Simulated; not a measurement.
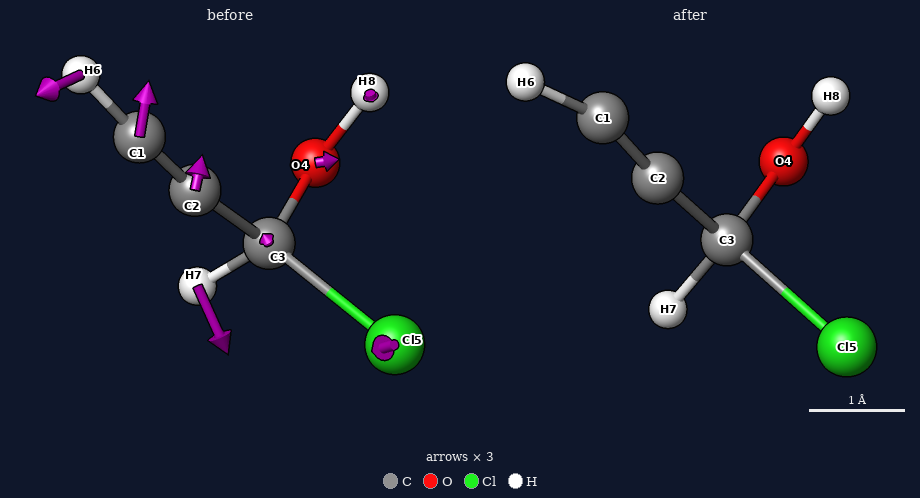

The structure of C₃H₃ClO before (left) and after (right) a relaxation, at one scale. The purple arrows give the displacements, 3 times their true length.

Style: ball-and-stick. Shown from a free direction.

Method: RKS SVWN5/def2-mTZVP.

Input file:
```yaml
crystal:
  periodic: [false, false, false]
  atoms:
    - {symbol: C, position_ang: [-0.695524, 1.169574, 1.228099]}
    - {symbol: C, position_ang: [-0.127399, 0.585621, 0.425227]}
    - {symbol: C, position_ang: [0.519993, -0.314602, -0.542778]}
    - {symbol: O, position_ang: [0.193235, -1.585303, -0.494629]}
    - {symbol: Cl, position_ang: [0.117397, 0.597652, -2.225287]}
    - {symbol: H, position_ang: [-1.139072, 1.456133, 2.107872]}
    - {symbol: H, position_ang: [1.438495, -0.269613, -0.161596]}
    - {symbol: H, position_ang: [-0.874861, -1.662456, -0.564615]}
basis:
  gaussian: {orbitals: def2-mTZVP}
hamiltonian: {xc: {name: SVWN5}}
accuracy: high
relax: {f_tol: 0.001, max_steps: 3}
output: {forces: true}
```

Launched with:
```bash
dft run in.yaml --threads 2 --pin off --events-out ev --progress --plain --max-ram 4352MiB
```

Question: Describe what moved and what it gained.

Answer: The relaxation stopped without meeting its thresholds, so the last structure isn't shown to be converged. The input was poor on purpose: steps. H7 moves most after the best rigid fit: 0.28 Å. By element the largest moves are H 0.28 Å, C 0.21 Å, Cl 0.15 Å, O 0.09 Å. Among the contacts that change: C3–H7 0.995 → 1.109 Å, O4–H8 1.073 → 0.976 Å, C3–Cl5 1.956 → 1.876 Å, C1–H6 1.026 → 1.101 Å. Bond angles that change, for instance: Cl5–C3–H7 119.9° → 101.3°, C2–C3–H7 97.3° → 112.5°, C2–C3–Cl5 100.9° → 107.0°. After 2 geometry steps the energy has fallen by 112.6 kJ/mol. Largest force component: 6.2 eV/Å at the start, 0.77 eV/Å at the end.

Time and hardware: the run behind this (8 atoms in its input) lasted 14 s of wall time on 2 threads of Arm Neoverse V2. The host was shared with other jobs. The program was a development build.
